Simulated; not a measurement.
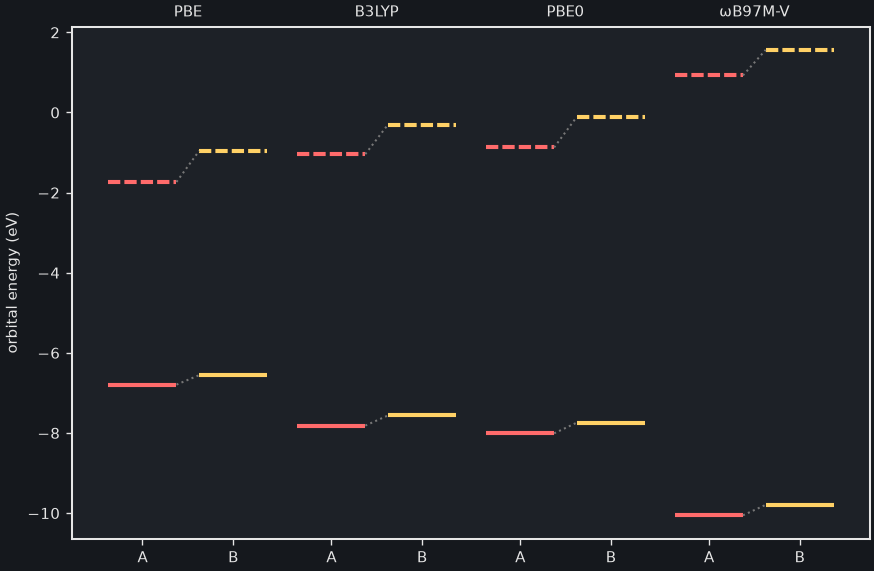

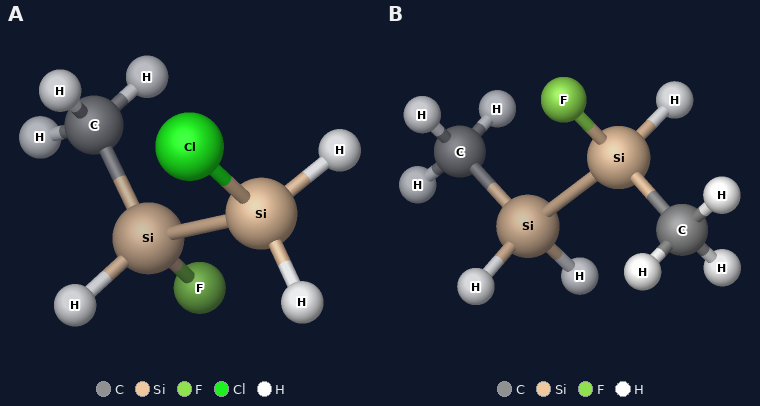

One change: A, CH₆ClFSi₂ (SMILES C[Si@@H](F)[SiH2]Cl), becomes B, C₂H₉FSi₂ (SMILES C[SiH2][Si@H](C)F). Cl on Si is replaced by CH₃. HOMO (solid) and LUMO (dashed) computed in def2-TZVPP at PBE0-D4/def2-TZVP geometries, both minima by their frequencies, gas phase. Empty levels above zero depend strongly on the basis.

Question: What does the change do to HOMO and LUMO?

Answer: PBE: the HOMO rises by 0.24 eV, the LUMO rises by 0.78 eV, and the separation goes from 5.06 to 5.60 eV. B3LYP: the HOMO rises by 0.25 eV, the LUMO rises by 0.74 eV, and the separation goes from 6.78 to 7.26 eV. PBE0: the HOMO rises by 0.27 eV, the LUMO rises by 0.76 eV, and the separation goes from 7.14 to 7.63 eV. ωB97M-V: the HOMO rises by 0.26 eV, the LUMO rises by 0.64 eV, and the separation goes from 10.98 to 11.36 eV.

Question: Do the functionals agree on the effect?

Answer: They agree on the direction for both levels; the HOMO shift lies between 0.24 and 0.27 eV and the LUMO shift between 0.64 and 0.78 eV, while the separations themselves differ by up to 5.9 eV between functionals.

Caveats: one conformer of each flexible molecule.
